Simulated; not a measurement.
# In2O (model cell, started as cuprite), mode at q = (0, 0, -0.5) of 208.7i cm⁻¹, pattern of space group no. 91: energy from the parent against largest atomic shift, fitted and tested on a withheld row

System: In2O (model cell, started as cuprite), mode at q = (0, 0, -0.5) of 208.7i cm⁻¹, pattern of space group no. 91, 4 O and 8 In in the cell. Cell as run: a = 5.024, b = 5.024, c = 10.048 Å, angles 90.0, 90.0, 90.0°, 12 atoms. From the study “In2O (model cell, started as cuprite): a soft mode frozen in”.

Method: DFT PBEsol, scalar-relativistic, plane waves, PAW. Settings shared by all rows: cutoff 420 eV, Methfessel-Paxton occupations, smearing width 0.2 eV. Each path keeps the symmetry of its pattern, so a lower phase may lie along a pattern not tried. A phonon run warned that its eigensolver left some bands unconverged in a pass. The starting cell was built on a prototype and not taken from a measurement, so the phase need not exist.

Computed values, one withheld:

```
largest atomic shift (Å)  energy from the parent (meV/atom)
                       0                               0.00
                    0.04                              -0.67
                    0.08                              -2.52
                    0.14                              -6.39
                    0.22                             -10.35
                    0.32                                  ?
                    0.45                              20.05
```

Fit the rows given and predict the energy from the parent at largest atomic shift = 0.32 Å.

**Law.** Measured from the parent, where it is zero, the energy is expanded in even powers of the amplitude, as for a mode whose two signs are alike. In symbols, E = c2 u² + c4 u⁴ + c6 u⁶, with energy from the parent in meV/atom.

**Fit.** Least squares on 5 rows gives c2 = -414.928, c4 = 4664.96 and c6 = -10503.6.

```
largest atomic shift (Å)  computed      fit  computed − fit
                    0.04     -0.67   -0.652          -0.018
                    0.08     -2.52   -2.467          -0.053
                    0.14     -6.39   -6.420           0.030
                    0.22    -10.35  -10.345          -0.005
                    0.45     20.05   20.050           0.000
```

The quadratic term is negative, so the parent is unstable along this mode; the fit's minimum lies at u = 0.233 Å, 10.5 meV/atom down.

**Prediction.** At largest atomic shift = 0.32 Å the law predicts -4.851 meV/atom. The computed value is -7.10 meV/atom, 2.249 below the prediction (46.4 % of it). The row lies between fitted rows, so this is an interpolation. The miss is 79 times the rms residual of the fit, 0.028.

So the prediction fails: the law follows the fitted rows but not this one.

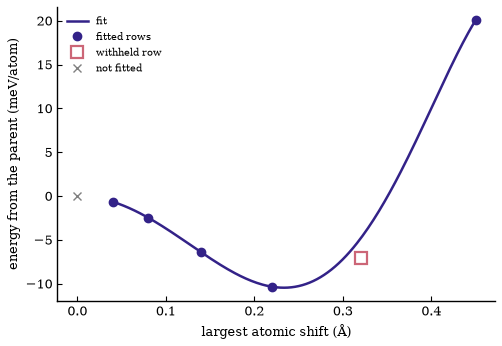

The rows, the fitted law and the withheld row.

Measured cost of this study's runs, whether or not they are used above (PBEsol, In2O, cutoff 420 eV), all on 8 threads of Intel Xeon Platinum 8488C (Sapphire Rapids), shared host:

| run | atoms | k-mesh | q-mesh | runs | wall time |
| --- | --- | --- | --- | --- | --- |
| SCF | 6 | 4×4×4 | – | 1 | 1.6 s |
| cell relaxation | 6 | 8×8×8 | – | 3 | 2.5 to 11 s each |
| DFPT phonons | 6 | 8×8×8 | – | 1 | 28 s |
| DFPT phonons | 6 | 8×8×8 | 2×2×2 | 1 | 2.2 min |
| SCF | 12 | 8×8×4 | – | 8 | 4.1 to 40 s each |

[Logs are printed without paths, hosts, clocks, repeated set-up lines and the standing remarks that a program may print on its own settings, such as how far it seeks lower states.]

[Hosts, paths, dates, database ids (printed as entryN), source tags and the programs' standing remarks are cut or masked in the printed files.]
